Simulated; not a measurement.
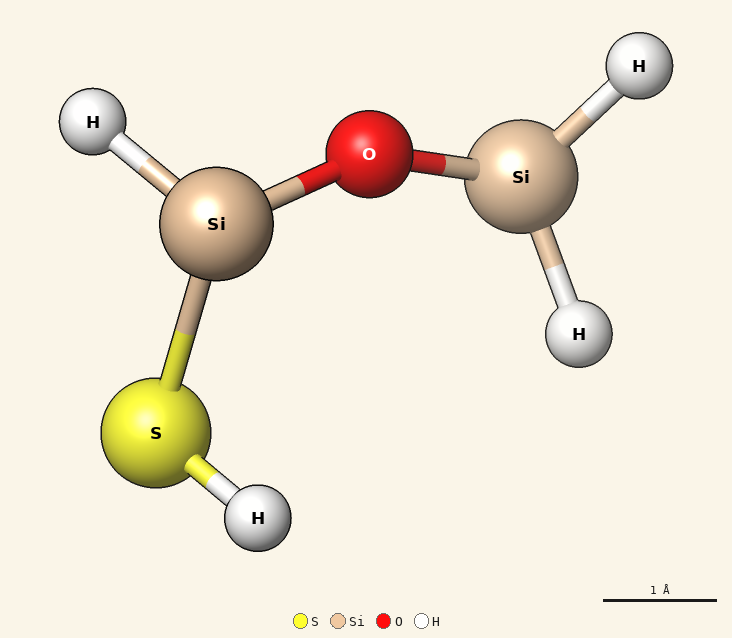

The structure as it stands in the input.

Input:

```yaml
crystal:
  periodic: [false, false, false]
  atoms:
    - {symbol: S, position_ang: [-2.015791, 1.148937, -0.418433]}
    - {symbol: Si, position_ang: [-0.265581, 1.234465, 0.824938]}
    - {symbol: O, position_ang: [0.859383, 0.143294, 0.246173]}
    - {symbol: Si, position_ang: [1.232117, -1.196864, -0.558502]}
    - {symbol: H, position_ang: [-2.542711, 0.054880, 0.157544]}
    - {symbol: H, position_ang: [0.311900, 2.561903, 0.447864]}
    - {symbol: H, position_ang: [2.420001, -1.876308, 0.020243]}
    - {symbol: H, position_ang: [0.092784, -2.127406, -0.775727]}
basis:
  gaussian: {orbitals: "6-31G*"}
hamiltonian: {xc: {name: revPBE}, dispersion: d4}
md: {timestep: 1 fs, n_steps: 20, ensemble: nvt_nose_hoover, temperature: 300, initial_velocities: maxwell_boltzmann, seed: 792}
```

Command:

```sh
dft run in.yaml --threads 2 --pin off --events-out ev --progress --plain --max-ram 4352MiB
```

Result (its end):

```
mean field -28694.98331115 eV, -1054.5211865266 hartree, gradient 2.6e-5 eV, S^2 0.000000; 3 other end points of the search recorded, 0 dependent functions left out
the calculation of the forces begins
reference -28694.98335917 eV, -1054.5211882913 hartree; 28, 28 occupied and 52, 52 virtual orbitals, 933 factors
md step    20: t =    20.00 fs  T =   134.1 K  F+E_penalty+E_count = -28695.59284568 eV  E_kin = 0.104002 eV  conserved = -28695.48929531 eV  (48 SCF iters, 3 dispersion substeps)
Total energy: -28695.59289371 eV, -1054.5435882722 hartree
Atom 0 at    -2.020187     1.147257    -0.409654 Å, force    -0.763587    -0.429691     0.278236 eV/Å
Atom 1 at    -0.288531     1.296048     0.853148 Å, force     0.672113    -0.777031    -0.574191 eV/Å
Atom 2 at     0.839339     0.188767     0.231746 Å, force     0.018551    -0.476111    -0.064508 eV/Å
Atom 3 at     1.283206    -1.277506    -0.611717 Å, force    -0.338221     0.955870     1.198884 eV/Å
Atom 4 at    -2.466960    -0.074226     0.105145 Å, force     0.329496     0.683842    -0.343259 eV/Å
Atom 5 at     0.231586     2.714054     0.728589 Å, force    -0.011973    -0.144275    -0.090696 eV/Å
Atom 6 at     2.103936    -1.959903     0.477802 Å, force     0.092720    -0.012486    -0.352788 eV/Å
Atom 7 at     0.087334    -2.204172    -0.815138 Å, force     0.000901     0.199882    -0.051677 eV/Å
Dipole moment:    -0.045865    -0.131616     0.139233 e Å
```

The run converged.

The run behind this (8 atoms in its input) took 44 s on 2 threads of Arm Neoverse V2. The host was shared with other jobs. The program was a development build.
